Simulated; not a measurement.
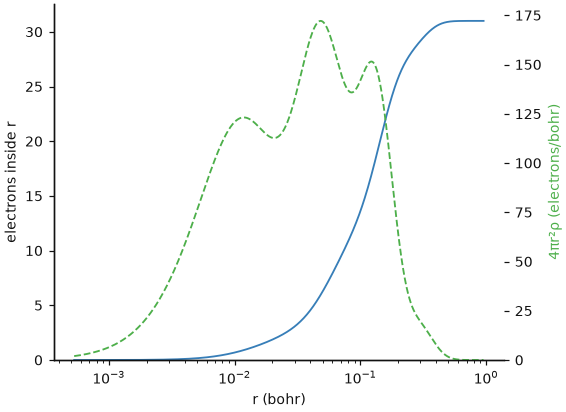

The americium ion Am⁶⁴⁺; electrons: [Ar] 3d10 4s2 4p1 (high spin). Level of theory: non-relativistic Kohn-Sham, PBE, spin-polarised, spherical densities, point nucleus. Computed with the in-house radial solver.

The plot shows the number of electrons inside radius r (solid) and the radial density 4πr²ρ (dashed).

Read the plot.

The count levels off at 31 electrons. Half of them lie within 0.113 bohr, 90 % within 0.247 bohr and 99 % within 0.428 bohr. The radial density has minima at 0.0207 and 0.0852 bohr, where the count stands at 1.9 and 11.6; these part the shells that the density resolves.

Run time: the run behind this took 0.15 s (wall time) on one thread (processor not recorded).
